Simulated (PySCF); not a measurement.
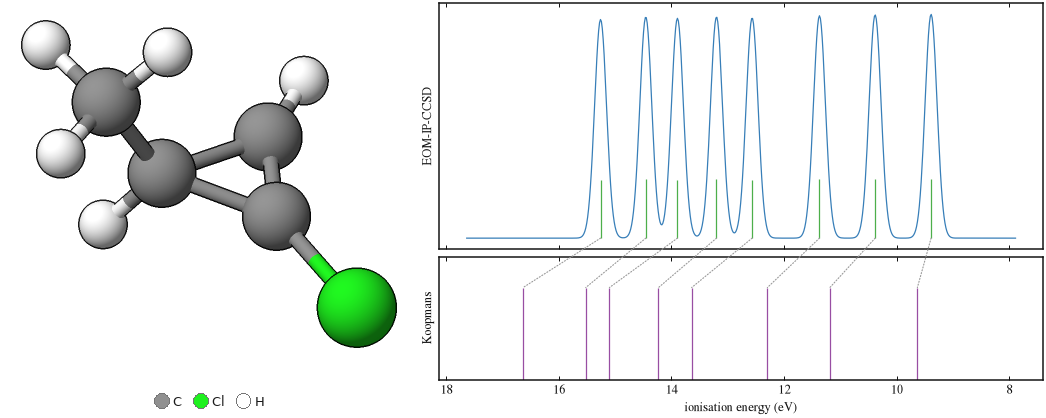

Valence photoelectron lines of C₄H₅Cl, SMILES C[C@H]1C=C1Cl: vertical EOM-IP-CCSD/aug-cc-pVDZ (frozen core, PySCF, at a PBE0-D3(BJ)/def2-SVP geometry (no frequency check); 8 lines, one for each of the 8 highest orbitals, so a line of a deeper orbital can be missing among them) above, Hartree-Fock orbital energies with the sign turned below, non-relativistic; dotted lines join each line to its leading orbital. Stick heights are one-hole weights (summed over degenerate lines), not cross-sections; Gaussian width 0.25 eV.

> What is the first vertical ionisation energy, and how far is Koopmans' value off?

9.39 eV from the HOMO; Koopmans gives 9.63 eV, 0.24 eV too high.

> List the lines.

```csv
hole,EOM-IP-CCSD (eV),Koopmans (eV),one-hole weight
HOMO,9.39,9.63,0.96
HOMO-1,10.38,11.19,0.96
HOMO-2,11.37,12.30,0.96
HOMO-3,12.57,13.64,0.95
HOMO-4,13.20,14.23,0.95
HOMO-5,13.89,15.10,0.95
HOMO-6,14.46,15.52,0.95
HOMO-7,15.26,16.64,0.94
```

Known limits of this run: small basis, so the lines can lie some tenths of an eV too low.

Cost: the PySCF run behind this (10 atoms in its input) took 5 min of wall time on one thread of Arm Neoverse V2, with a peak memory of 2.9 GiB. The host was shared with other jobs.
